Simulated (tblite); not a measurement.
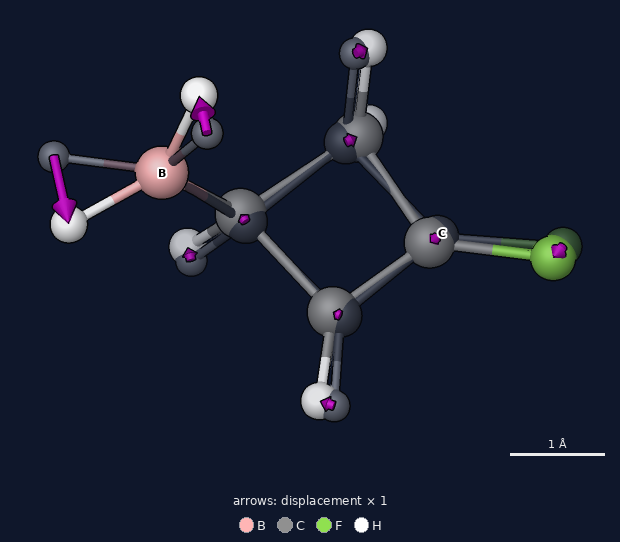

A relaxation of C$_{4}$H$_{6}$BF. The starting structure is drawn faded, the final one solid; purple arrows show the displacements, at their true length. The two geometries are superimposed by the best rigid fit.

The picture is a ball-and-stick view, seen at a tilt.

Method: tblite 0.8.0, GFN2-xTB geometry optimisation, gas phase. 

Which element moves most?

Answer. Hydrogen: up to 0.85 Å, against 0.20 Å for fluorine.

What happened in the run?

Answer. An H atom moves most after the best rigid fit: 0.85 Å. Largest moves by element: H 0.85 Å, F 0.20 Å, C 0.15 Å, B 0.03 Å. Among the contacts that change: C–C 1.431 → 1.560 Å, C–C 1.403 → 1.325 Å, C–H 1.116 → 1.091 Å, B–C 1.588 → 1.563 Å. Among the angles between lasting bonds that change: F–C–C 135.7° → 129.5°, C–C–C 91.0° → 96.9°, B–C–C 111.9° → 106.5°. Groups turn about B–C by about 45°. Over 80 geometry steps the energy falls by 13.4 kcal/mol. The run took 0.33 s on 1 thread of Arm Neoverse V1 (shared host).
